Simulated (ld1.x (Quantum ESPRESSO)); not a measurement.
# Pseudopotential generation for Yb: TM, PBE

Aim: build the potential from the settings below, then test how well it stands in for the atom: other configurations, scattering, ghost states and the plane-wave cutoff that it needs.

The numbers are computed with ld1.x (Quantum ESPRESSO) 7.5 (PBE, scalar-relativistic, spin-unpolarised reference atom).

## Step 1: The atom and the settings

The settings as typed:

| Property | Result |
| --- | --- |
| element | ytterbium (Yb, Z = 70) |
| type | norm-conserving Troullier–Martins (Kleinman–Bylander form) |
| frozen core | [Xe] |
| valence charge | 16 |
| reference configuration | 4f14 5d0 6s2 6p0 |
| partial waves | 6s (bound): rc 3.35 bohr; 5d (bound, empty): rc 3.80 bohr; 4f (bound): rc 1.20 bohr; 6p (bound, empty): rc 4.20 bohr |
| local potential | the p channel |
| core correction | a·sin(br)/r model core inside 1.00 bohr |

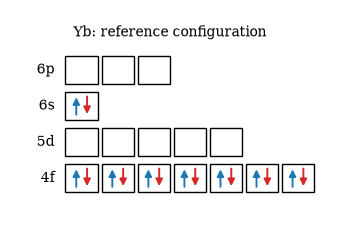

The outer shells as boxes. The arrows follow Hund's rule for the drawing; the calculation itself is spin-unpolarised.

The nodes and maxima of the atom's own shells, from an earlier all-electron run, set the scale for the radii.

All-electron outer shells of the reference configuration (PBE, scalar-relativistic, ld1.x):

```json
{"shell": "5s", "level (eV)": "-54.92", "outermost node (bohr)": "0.58", "outermost maximum (bohr)": "1.07"}
{"shell": "5p", "level (eV)": "-27.42", "outermost node (bohr)": "0.62", "outermost maximum (bohr)": "1.24"}
{"shell": "6s", "level (eV)": "-3.92", "outermost node (bohr)": "1.47", "outermost maximum (bohr)": "3.28"}
{"shell": "4f", "level (eV)": "-3.01", "outermost node (bohr)": "–", "outermost maximum (bohr)": "0.49"}
{"shell": "6p", "level (eV)": "-1.11", "outermost node (bohr)": "1.81", "outermost maximum (bohr)": "4.66"}
{"shell": "5d", "level (eV)": "-0.67", "outermost node (bohr)": "0.70", "outermost maximum (bohr)": "2.12"}
```

## Step 2: The generation run

Yb.in reads:

```
 &input
   title='Yb', zed=70., rel=1, dft='PBE', iswitch=3,
   config='[Xe] 4f14 5d0 6s2 6p0',
   nld=4, rlderiv=4.55, eminld=-2.0, emaxld=5.0, deld=0.02
 /
 &inputp
   pseudotype=2, tm=.true., lloc=1,
   nlcc=.true., rcore=1.00,
   file_pseudopw='Yb.UPF', file_wfcaegen='ae.wfc', file_wfcncgen='nc.wfc', file_beta='beta', file_chi='chi'
 /
4
6S  1  0   2.00   0.00  3.35  3.35  0.0
5D  3  2   0.00   0.00  3.80  3.80  0.0
4F  4  3  14.00   0.00  1.20  1.20  0.0
6P  2  1   0.00   0.00  4.20  4.20  0.0
 &test
   configts(1)='4f14 5d0 6s2 6p0'
 /
```

Launch:

```
$ ld1.x < Yb.in > Yb.out
```

What the program wrote to Yb.out (without the banner and most projector matrices):

```text
     Program LD1 v.7.5
     --------------------------- All-electron run ----------------------------

     Yb
     scalar relativistic calculation

     atomic number is 70.00
     dft =PBE   lsd =0 sic =0 latt =0  beta=0.20 tr2=1.0E-14
     Exchange-correlation= PBE
                           (   1   4   3   4   0   0   0)
     mesh =1269 r(mesh) =  99.63413 a.u. xmin = -7.00 dx = 0.01250
     1 Ry =  13.60569312 eV, c = 137.03599908

     n l     nl                  e(Ry)          e(Ha)          e(eV)
     1 0     1S 1( 2.00)     -4501.4844     -2250.7422    -61245.8154
     2 0     2S 1( 2.00)      -762.6556      -381.3278    -10376.4579
     2 1     2P 1( 6.00)      -672.0889      -336.0445     -9144.2359
     3 0     3S 1( 2.00)      -171.9014       -85.9507     -2338.8370
     3 1     3P 1( 6.00)      -144.6057       -72.3028     -1967.4603
     4 0     4S 1( 2.00)       -33.8182       -16.9091      -460.1197
     4 1     4P 1( 6.00)       -24.8609       -12.4305      -338.2503
     3 2     3D 1(10.00)      -111.3992       -55.6996     -1515.6638
     5 0     5S 1( 2.00)        -4.0368        -2.0184       -54.9231
     5 1     5P 1( 6.00)        -2.0154        -1.0077       -27.4211
     4 2     4D 1(10.00)       -13.0777        -6.5388      -177.9311
     4 3     4F 1(14.00)        -0.2214        -0.1107        -3.0118
     5 2     5D 1( 0.00)        -0.0489        -0.0245        -0.6658
     6 0     6S 1( 2.00)        -0.2880        -0.1440        -3.9184
     6 1     6P 1( 0.00)        -0.0813        -0.0406        -1.1057

     final scf error:  2.3E-15 reached in  38 iterations

     Etot =  -28119.618122 Ry,  -14059.809061 Ha, -382586.894903 eV

     Ekin =   30648.268580 Ry,   15324.134290 Ha,  416990.937056 eV
     Encl =  -69224.606105 Ry,  -34612.303052 Ha, -941848.747218 eV
     Eh   =   11042.278697 Ry,    5521.139348 Ha,  150237.855324 eV
     Exc  =    -585.559294 Ry,    -292.779647 Ha,   -7966.940066 eV

     normalization and overlap integrals

     s(1S/1S) =  1.000000  <r> =   0.0197  <r2> =    0.0005  r(max) =   0.0123
     s(2S/2S) =  1.000000  <r> =   0.0833  <r2> =    0.0082  r(max) =   0.0708
     s(2P/2P) =  1.000000  <r> =   0.0741  <r2> =    0.0067  r(max) =   0.0572
     s(3S/3S) =  1.000000  <r> =   0.2167  <r2> =    0.0537  r(max) =   0.1997
     s(3P/3P) =  1.000000  <r> =   0.2162  <r2> =    0.0542  r(max) =   0.1972
     s(4S/4S) =  1.000000  <r> =   0.4879  <r2> =    0.2688  r(max) =   0.4557
     s(4P/4P) =  1.000000  <r> =   0.5182  <r2> =    0.3057  r(max) =   0.4790
     s(3D/3D) =  1.000000  <r> =   0.1961  <r2> =    0.0451  r(max) =   0.1595
     s(5S/5S) =  1.000000  <r> =   1.2082  <r2> =    1.6466  r(max) =   1.0661
     s(5P/5P) =  1.000000  <r> =   1.4508  <r2> =    2.4071  r(max) =   1.2386
     s(4D/4D) =  1.000000  <r> =   0.5600  <r2> =    0.3644  r(max) =   0.4912
     s(4F/4F) =  1.000001  <r> =   0.7913  <r2> =    0.8865  r(max) =   0.4851
     s(5D/5D) =  1.000000  <r> =   3.9147  <r2> =   20.6167  r(max) =   2.1202
     s(6S/6S) =  1.000000  <r> =   3.9257  <r2> =   17.6385  r(max) =   3.2838
     s(6P/6P) =  1.000000  <r> =   5.8547  <r2> =   39.8916  r(max) =   4.6600

     ------------------------ End of All-electron run ------------------------

     --------------------- Generating NC pseudopotential ---------------------

      Generating local pot.: lloc=1, matching radius rcloc =   4.2000

      Computing core charge for nlcc:

       r > 1.00 : true rho core
       r < 1.00 : rho core = a sin(br)/r    a=  12.60  b=   2.26

      Integrated core pseudo-charge :  12.29

      Wfc   6S  rcut= 3.325  Using Troullier-Martins method

      Wfc   5D  rcut= 3.768  Using Troullier-Martins method

      Wfc   4F  rcut= 1.193  Using Troullier-Martins method

     ------------------- End of pseudopotential generation -------------------

     [... the all-electron block is printed once more ...]


     Computing logarithmic derivative in   4.57348
     Computing logarithmic derivative in   4.57348
     Computing the partial wave expansion
     R is outside the sphere for l=    0 j= 0.00
       no projector for channel:   1
     R is outside the sphere for l=    2 j= 0.00
     R is outside the sphere for l=    3 j= 0.00

     ---------------------- Testing the pseudopotential ----------------------

     Yb
     scalar relativistic calculation

     atomic number is 70.00   valence charge is 16.00
     dft =PBE   lsd =0 sic =0 latt =0  beta=0.20 tr2=1.0E-14
     mesh =1269 r(mesh) =  99.63413 xmin = -7.00 dx = 0.01250

     n l     nl             e AE (Ry)        e PS (Ry)    De AE-PS (Ry)
     4 3     4F   1(14.00)       -0.22136       -0.22135       -0.00001
     3 2     5D   1( 0.00)       -0.04894       -0.04894       -0.00000
     1 0     6S   1( 2.00)       -0.28800       -0.28800       -0.00000
     2 1     6P   1( 0.00)       -0.08127       -0.08127        0.00000

     eps = 8.2E-15  iter =  8

     Etot =  -28119.618122 Ry,  -14059.809061 Ha, -382586.894903 eV
     Etotps =  -254.235368 Ry,    -127.117684 Ha,   -3459.048400 eV

     Ekin =     512.347126 Ry,     256.173563 Ha,    6970.837772 eV
     Encl =    -431.079806 Ry,    -215.539903 Ha,   -5865.139557 eV
     Ehrt =     239.529798 Ry,     119.764899 Ha,    3258.968932 eV
     Ecxc =     -56.540671 Ry,     -28.270335 Ha,    -769.275015 eV
     (Ecc =     -16.996519 Ry,      -8.498259 Ha,    -231.249419 eV)
     Epseu=    -518.491816 Ry,    -259.245908 Ha,   -7054.440532 eV

     ---------------------- End of pseudopotential test ----------------------
```

Run time: 2.7 s. Hardware: 1 thread of Neoverse-V1, shared host. This counts the later configuration tests of the new file too.

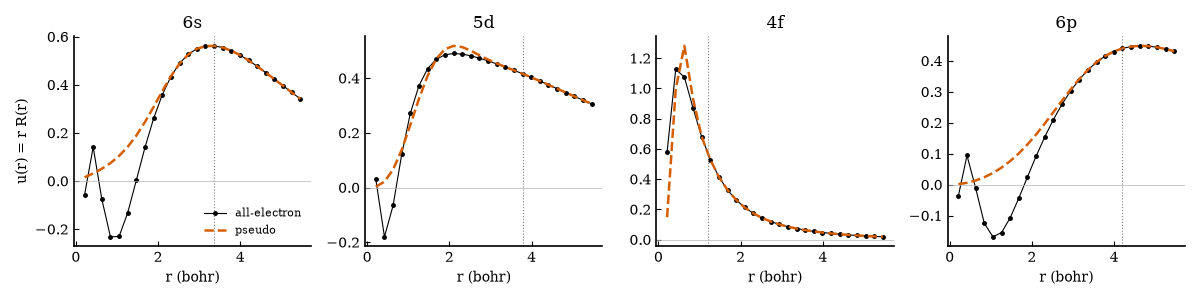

All-electron and pseudo partial waves (6s, 5d, 4f, 6p), with the matching radii dotted. The curves join 26 sampled radii, too few to resolve the innermost nodes.

(Continued in part 2 of 2.)
